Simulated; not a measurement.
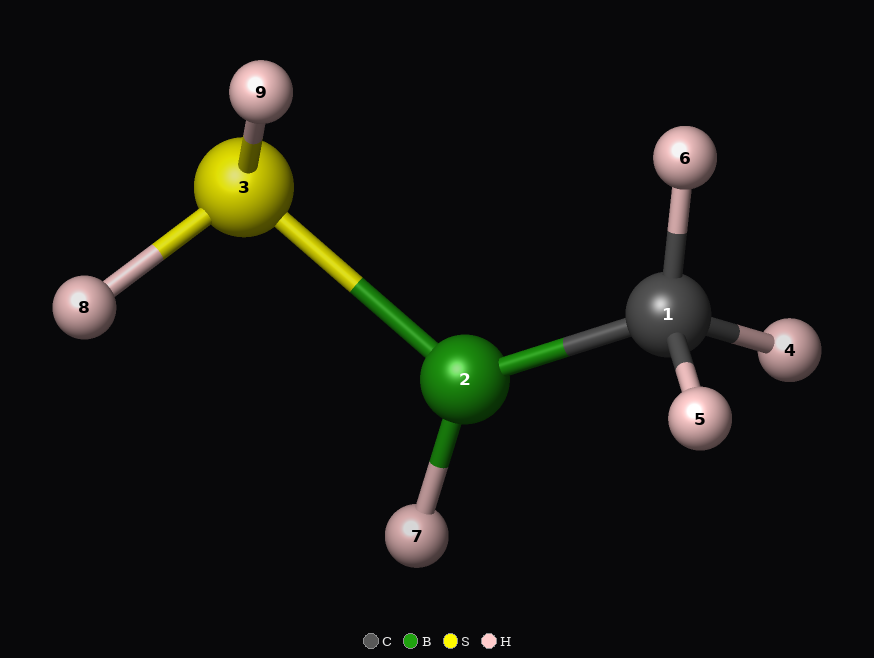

Charge +1, singlet. Computed geometry: PBE0-D4/def2-TZVP optimisation. No frequency run is at hand to confirm it as a minimum.

Give these bond angles: B2–C1–H4, B2–C1–H5, B2–C1–H6, C1–B2–S3, C1–B2–H7, S3–B2–H7, B2–S3–H8, B2–S3–H9.

| angle | degrees |
| --- | --- |
| B2–C1–H4 | 108.7 |
| B2–C1–H5 | 106.7 |
| B2–C1–H6 | 118.4 |
| C1–B2–S3 | 119.7 |
| C1–B2–H7 | 129.9 |
| S3–B2–H7 | 110.3 |
| B2–S3–H8 | 101.0 |
| B2–S3–H9 | 101.6 |

Cost: the PBE0-D4/def2-TZVP run behind this (9 atoms in its input) took 14 s of wall time on 2 threads of Arm Neoverse V2. The host was shared, so the time is rough. The program was a development build.
